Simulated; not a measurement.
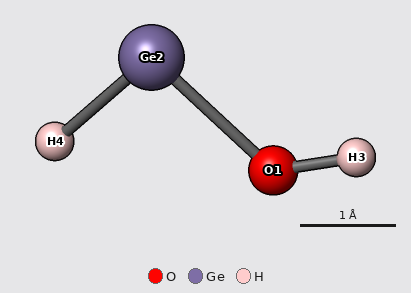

**Figure 1.** The structure (ball-and-stick view, seen at a tilt; atoms are numbered from 1 in the order of the input). Sticks mark near contacts. Bond lengths as drawn: Ge–H 1.65 Å, Ge–O 1.77 Å and H–O 0.97 Å.

**GeH$_{2}$O: a changed input and its effect**

System: GeH$_{2}$O, SMILES [OH][GeH].
Method of the first run: RHF-CCSD(T), frozen core with filled d shells/def2-TZVPP.

The geometry: displaced from a GFN2-xTB structure. Text and figures count atoms from 1; the logs count them from 0 in places.

**The input, the first run**
```yaml
crystal:
  periodic: [false, false, false]
  atoms:
    - {symbol: O, position_ang: [-0.073100, -0.627500, 0.478200]}
    - {symbol: Ge, position_ang: [0.538200, 0.572700, -0.665300]}
    - {symbol: H, position_ang: [0.502800, -1.357800, 0.767600]}
    - {symbol: H, position_ang: [-0.914400, 1.348900, -0.640500]}
basis:
  gaussian: {orbitals: def2-TZVPP}
correlation: {method: ccsd_t, frozen_orbitals: {Ge: 14, H: 0, O: 1}}
output: {forces: true}
```

Hardware: 4 CPU threads, shared host.

**Output (the first run)**
```
Functional definition: HF
  exchange = exact_x
  correlation = 0
678 factors; integrals over basis functions are off by at most 5.8e-4 eV
mean field evaluation 1: about -58540.4753 eV, gradient 3.7e1 eV
mean field evaluation 2: about -58540.5506 eV, gradient 3.7e1 eV
mean field evaluation 4: about -58543.1320 eV, gradient 2.3e0 eV
mean field evaluation 8: about -58543.1634 eV, gradient 2.4e-1 eV
mean field evaluation 16: about -58540.4754 eV, gradient 3.7e1 eV
mean field -58543.16359142 eV, -2151.4215800031 hartree, gradient 1.8e-6 eV, S^2 0.000000; 0 other end points of the search recorded, 0 dependent functions left out
15 core orbitals not correlated: weight in the atoms' cores, before any rotation towards them, 0.994 or more for the frozen orbitals, at most 0.009 for the correlated occupied ones
reference -58543.16359142 eV, -2151.4215800031 hartree; 6, 6 occupied and 86, 86 virtual orbitals, 678 factors
second order -9.37623839 eV of doubles, -0.00000000 eV of singles
cycle   1  -9.46037573 eV  change   -8.4e-2 eV  update   8.8e-2
cycle   2  -9.74585654 eV  change   -2.9e-1 eV  update   3.1e-2
cycle   3  -9.84225392 eV  change   -9.6e-2 eV  update   1.9e-2
cycle   4  -9.82987731 eV  change    1.2e-2 eV  update   5.0e-3
cycle   5  -9.82950221 eV  change    3.8e-4 eV  update   2.4e-3
cycle   6  -9.83015593 eV  change   -6.5e-4 eV  update   7.8e-4
cycle   7  -9.82967723 eV  change    4.8e-4 eV  update   3.4e-4
cycle   8  -9.82968362 eV  change   -6.4e-6 eV  update   1.1e-4
cycle   9  -9.82972602 eV  change   -4.2e-5 eV  update   3.7e-5
cycle  10  -9.82971352 eV  change    1.3e-5 eV  update   1.2e-5
cycle  11  -9.82971994 eV  change   -6.4e-6 eV  update   5.3e-6
cycle  12  -9.82972149 eV  change   -1.6e-6 eV  update   1.7e-6
perturbative correction -0.36006170 eV, -0.0132320234 hartree
the calculation of the forces begins
Total energy: -58553.35337461 eV, -2151.7960476285 hartree
Atom 0 at    -0.073100    -0.627500     0.478200 Å, force    -0.175633    -1.275253     0.993452 eV/Å
Atom 1 at     0.538200     0.572700    -0.665300 Å, force    -0.137393     0.762176    -0.515625 eV/Å
Atom 2 at     0.502800    -1.357800     0.767600 Å, force    -0.197448     0.673110    -0.393656 eV/Å
Atom 3 at    -0.914400     1.348900    -0.640500 Å, force     0.510474    -0.160033    -0.084170 eV/Å
Dipole moment:     0.278525    -0.140890    -0.014831 e Å
```

The input of the second run differs as follows (lines with − go, lines with + come):
```diff
-correlation: {method: ccsd_t, frozen_orbitals: {Ge: 14, H: 0, O: 1}}
-output: {forces: true}
+hamiltonian: {xc: pbe0, dispersion: d4}
+output: {forces: true, orbitals: {seedname: orbitals}}
```

How does the second run compare with the first run?

The total energies belong to different models, so their difference says nothing on which is more stable or more accurate. The largest force goes from 1.626 to 1.223 eV/Å.

**Output (the second run)**
```
Functional definition: PBE0
  parameter a = 0.25
  parameter kappa = 0.804
  parameter beta = 0.06672455060314922
  exchange = (1 - a)*pbe_x(kappa = kappa, mu = beta*pi^2/3) + a*exact_x
  correlation = pbe_c(beta = beta)
670 factors; their error is unknown
mean field evaluation 1: about -58583.5626 eV, gradient 5.6e1 eV
mean field evaluation 2: about -58547.4973 eV, gradient 1.4e2 eV
mean field evaluation 4: about -58588.8199 eV, gradient 3.2e0 eV
mean field evaluation 8: about -58589.1262 eV, gradient 1.7e-1 eV
mean field -58589.12618591 eV, -2153.1106741963 hartree, gradient 6.6e-5 eV, S^2 0.000000; 0 other end points of the search recorded, 0 dependent functions left out
the calculation of the forces begins
reference -58589.12620612 eV, -2153.1106749388 hartree; 21, 21 occupied and 86, 86 virtual orbitals, 670 factors
Total energy: -58589.16326716 eV, -2153.1120369068 hartree
Atom 0 at    -0.073100    -0.627500     0.478200 Å, force     0.049964    -1.003895     0.697432 eV/Å
Atom 1 at     0.538200     0.572700    -0.665300 Å, force    -0.303449     0.456109    -0.219554 eV/Å
Atom 2 at     0.502800    -1.357800     0.767600 Å, force    -0.266327     0.733621    -0.408849 eV/Å
Atom 3 at    -0.914400     1.348900    -0.640500 Å, force     0.519812    -0.185835    -0.069029 eV/Å
Dipole moment:     0.284226    -0.142152    -0.016316 e Å
```

**The two runs side by side**

```tsv
quantity	the first run	the second run
outcome	converged	converged
total energy (hartree)	−2151.796048	−2153.112037
dipole moment (D)	1.50	1.53
largest force (eV/Å)	1.626	1.223
basis functions	107	107
HOMO (eV)	–	−6.63
LUMO (eV)	–	−2.17
wall time (shared host)	5.5 s	0.7 s
```
